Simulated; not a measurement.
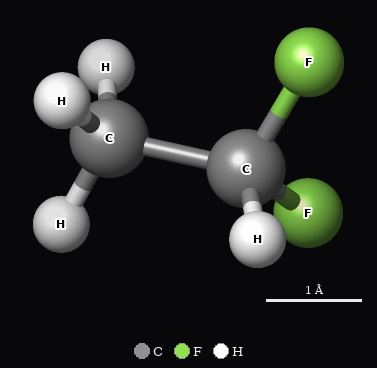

The starting structure (ball-and-stick view, seen at a tilt).

**Run report: C₂H₄F₂, geometry relaxation**

The run: geometry relaxation of C₂H₄F₂. Method and program: RKS PBE-D4/def2-SVP.

The geometry comes from this level: GFN2-xTB.

Output
```
The last accepted step is kept in [file] (removed where the run ends without a failure and the disk answers)
Engine: dft, x86_64-unknown-linux-gnu
Functional definition: PBE
  parameter kappa = 0.804
  parameter beta = 0.06672455060314922
  exchange = pbe_x(kappa = kappa, mu = beta*pi^2/3)
  correlation = pbe_c(beta = beta)
844 factors; their error is unknown
mean field evaluation 1: about -7553.9827 eV, gradient 4.9e1 eV
mean field evaluation 2: about -7550.2581 eV, gradient 6.0e1 eV
mean field evaluation 4: about -7559.2876 eV, gradient 1.4e0 eV
mean field evaluation 8: about -7559.2887 eV, gradient 5.6e-2 eV
mean field evaluation 16: about -7559.2385 eV, gradient 1.8e-5 eV
mean field -7559.23850593 eV, -277.7968912571 hartree, gradient 1.8e-5 eV, S^2 0.000000; 0 other end points of the search recorded, 0 dependent functions left out
the calculation of the forces begins
reference -7559.23852842 eV, -277.7968920837 hartree; 17, 17 occupied and 59, 59 virtual orbitals, 844 factors
relax step   1: F+E_penalty+E_count = -7559.33051309 eV  Δ(F+E_penalty+E_count) = +0.000e0 eV  max|allowed force component| = 8.264e-1 eV/Å  Δτ_max = 0.0000 Å  (25 SCF iters, accepted)
these checks for a lower state are left out or cut short: starts, cluster_reference, orbital_swaps, neighbouring_geometries, increment
844 factors; their error is unknown
mean field -7559.27716879 eV, -277.7983120909 hartree, gradient 1.8e-5 eV, S^2 0.000000; 0 other end points of the search recorded, 0 dependent functions left out
the calculation of the forces begins
reference -7559.27719135 eV, -277.7983129199 hartree; 17, 17 occupied and 59, 59 virtual orbitals, 844 factors
relax step   2: F+E_penalty+E_count = -7559.36910994 eV  Δ(F+E_penalty+E_count) = -3.860e-2 eV  max|allowed force component| = 2.804e-1 eV/Å  Δτ_max = 0.0168 Å  (29 SCF iters, accepted)
these checks for a lower state are left out or cut short: starts, cluster_reference, orbital_swaps, neighbouring_geometries, increment
844 factors; their error is unknown
mean field -7559.28124040 eV, -277.7984617200 hartree, gradient 1.8e-5 eV, S^2 0.000000; 0 other end points of the search recorded, 0 dependent functions left out
the calculation of the forces begins
reference -7559.28126302 eV, -277.7984625513 hartree; 17, 17 occupied and 59, 59 virtual orbitals, 844 factors
relax step   3: F+E_penalty+E_count = -7559.37313433 eV  Δ(F+E_penalty+E_count) = -4.024e-3 eV  max|allowed force component| = 7.606e-2 eV/Å  Δτ_max = 0.0086 Å  (29 SCF iters, accepted)
these checks for a lower state are left out or cut short: starts, cluster_reference, orbital_swaps, neighbouring_geometries, increment
844 factors; their error is unknown
mean field evaluation 32: about -7559.3345 eV, gradient 2.6e-1 eV
mean field -7559.28134704 eV, -277.7984656389 hartree, gradient 8.3e-6 eV, S^2 0.000000; 0 other end points of the search recorded, 0 dependent functions left out
the calculation of the forces begins
reference -7559.28136967 eV, -277.7984664705 hartree; 17, 17 occupied and 59, 59 virtual orbitals, 844 factors
relax step   4: F+E_penalty+E_count = -7559.37323104 eV  Δ(F+E_penalty+E_count) = -9.671e-5 eV  max|allowed force component| = 2.145e-2 eV/Å  Δτ_max = 0.0015 Å  (21 SCF iters, accepted)
```

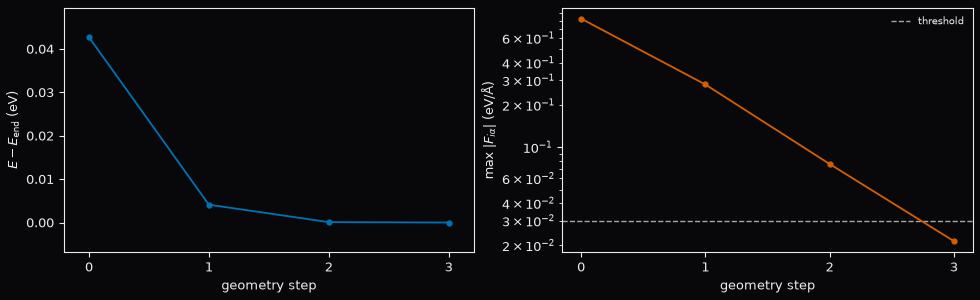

Progress of the relaxation, step by step (the first geometry is step 0 here and step 1 in the log).

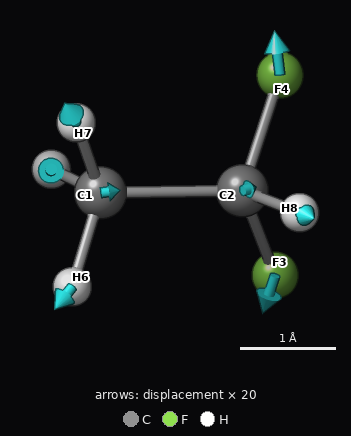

The starting structure with the displacements as teal arrows, magnified 20 times (ball-and-stick view, seen at a tilt). The two geometries are laid on each other by the best rigid fit. Over 3 geometry steps the energy falls by 0.043 eV. Largest force component: 0.83 eV/Å at the start, 0.021 eV/Å at the end. The largest move after the best rigid fit is that of F4, 0.024 Å. Largest moves by element: F 0.024 Å, H 0.020 Å, C 0.011 Å. Among the contacts that change: C1–H5 1.087 → 1.108 Å, C2–H8 1.102 → 1.116 Å, C2–F3 1.357 → 1.371 Å. (Atoms are counted from 1 in the order of the input.)

```
844 factors; their error is unknown
mean field -7559.28134704 eV, -277.7984656389 hartree, gradient 8.5e-6 eV, S^2 0.000000; 1 other end points of the search recorded, 0 dependent functions left out
the calculation of the forces begins
reference -7559.28136967 eV, -277.7984664705 hartree; 17, 17 occupied and 59, 59 virtual orbitals, 844 factors
Total energy: -7559.37325367 eV, -277.8018431451 hartree
Atom 0 at    -1.406500    -0.305961     0.303963 Å, force     0.016014     0.003520    -0.001988 eV/Å
Atom 1 at     0.075866    -0.021668     0.360443 Å, force    -0.021449    -0.005034     0.014688 eV/Å
Atom 2 at     0.761914    -0.943229    -0.387571 Å, force     0.000335    -0.001904    -0.002850 eV/Å
Atom 3 at     0.338647     1.218231    -0.162209 Å, force    -0.000383     0.001830    -0.001474 eV/Å
Atom 4 at    -1.745587    -0.261042    -0.749442 Å, force     0.000371    -0.000346     0.001826 eV/Å
Atom 5 at    -1.620500    -1.313460     0.709491 Å, force     0.000838     0.003265    -0.001351 eV/Å
Atom 6 at    -1.964755     0.445034     0.895301 Å, force     0.001651    -0.002320    -0.002701 eV/Å
Atom 7 at     0.491836    -0.048176     1.395965 Å, force     0.002623     0.000989    -0.006150 eV/Å
Dipole moment:    -0.285603    -0.084122     0.270184 e Å
```

Trajectory as extended XYZ (Å, eV, eV/Å), 4 frames, from step=1 to step=4
```
8
Properties=species:S:1:pos:R:3:forces:R:3 step=1 energy=-7559.33051
C    -1.4168   -0.3093    0.3029    0.8264   0.1456   0.0441
C     0.0676   -0.0246    0.3646   -0.2101  -0.0053  -0.1689
F     0.7628   -0.9209   -0.3795    0.1959  -0.6650  -0.2812
F     0.3462    1.1950   -0.1613   -0.0739   0.7228  -0.1304
H    -1.7496   -0.2574   -0.7310   -0.1868  -0.0073  -0.6512
H    -1.6119   -1.3000    0.7040   -0.2044  -0.6157   0.2441
H    -1.9534    0.4343    0.8828   -0.4108   0.4652   0.4270
H     0.4861   -0.0475    1.3833    0.0636  -0.0403   0.5165
8
Properties=species:S:1:pos:R:3:forces:R:3 step=2 energy=-7559.36911
C    -1.4096   -0.3074    0.3041    0.2804   0.0683  -0.0192
C     0.0743   -0.0221    0.3591   -0.1648  -0.0325   0.0558
F     0.7621   -0.9363   -0.3854    0.0873  -0.2135  -0.1075
F     0.3407    1.2108   -0.1633   -0.0039   0.2402  -0.0543
H    -1.7455   -0.2588   -0.7440   -0.0747  -0.0117  -0.1767
H    -1.6153   -1.3103    0.7089   -0.0675  -0.1667   0.0627
H    -1.9587    0.4428    0.8934   -0.1199   0.1161   0.1114
H     0.4830   -0.0490    1.3930    0.0631  -0.0001   0.1279
8
Properties=species:S:1:pos:R:3:forces:R:3 step=3 energy=-7559.37313
C    -1.4067   -0.3060    0.3035    0.0413   0.0098   0.0016
C     0.0766   -0.0216    0.3603   -0.0761  -0.0162   0.0307
F     0.7618   -0.9426   -0.3873    0.0228  -0.0262  -0.0143
F     0.3385    1.2173   -0.1627    0.0117   0.0344  -0.0067
H    -1.7467   -0.2608   -0.7496    0.0040  -0.0008   0.0032
H    -1.6195   -1.3134    0.7093   -0.0058  -0.0028   0.0005
H    -1.9637    0.4451    0.8956   -0.0059  -0.0008  -0.0001
H     0.4906   -0.0482    1.3969    0.0080   0.0027  -0.0150
8
Properties=species:S:1:pos:R:3:forces:R:3 step=4 energy=-7559.37323
C    -1.4065   -0.3060    0.3040    0.0160   0.0035  -0.0020
C     0.0759   -0.0217    0.3604   -0.0214  -0.0050   0.0147
F     0.7619   -0.9432   -0.3876    0.0003  -0.0019  -0.0029
F     0.3386    1.2182   -0.1622   -0.0004   0.0018  -0.0015
H    -1.7456   -0.2610   -0.7494    0.0004  -0.0003   0.0018
H    -1.6205   -1.3135    0.7095    0.0008   0.0033  -0.0014
H    -1.9648    0.4450    0.8953    0.0017  -0.0023  -0.0027
H     0.4918   -0.0482    1.3960    0.0026   0.0010  -0.0062
```

This output came from the following input.

Input file
```yaml
crystal:
  periodic: [false, false, false]
  atoms:
    - { symbol: C, position_ang: [-1.41682, -0.30931, 0.30288] }
    - { symbol: C, position_ang: [0.06758, -0.02458, 0.36465] }
    - { symbol: F, position_ang: [0.7628, -0.92088, -0.37945] }
    - { symbol: F, position_ang: [0.34619, 1.195, -0.16125] }
    - { symbol: H, position_ang: [-1.74961, -0.25737, -0.73101] }
    - { symbol: H, position_ang: [-1.61191, -1.29999, 0.70398] }
    - { symbol: H, position_ang: [-1.9534, 0.43434, 0.88284] }
    - { symbol: H, position_ang: [0.48609, -0.04748, 1.3833] }
basis:
  gaussian: { orbitals: def2-SVP }
hamiltonian:
  xc: pbe
  dispersion: d4
relax:
  f_tol: 0.03
  max_steps: 200
```

Launch command:
```bash
dft run input.yaml --threads 4 --pin off --max-ram 10240MiB --backend cpu --events-out ev --progress --plain --runs-dir out
```

Summary

- outcome: converged
- total energy: −7559.3733 eV
- mean-field energy: −7559.2814 eV
- SCF solution under orbital rotations: stable
- largest force (length of the vector) at the end: 0.026 eV/Å
- hardware: 4 threads of Intel Xeon (Sapphire Rapids), 64 GiB of memory available, shared host
- wall time: 2 s (CPU time 6.4 s)
- peak memory: 0.15 GiB
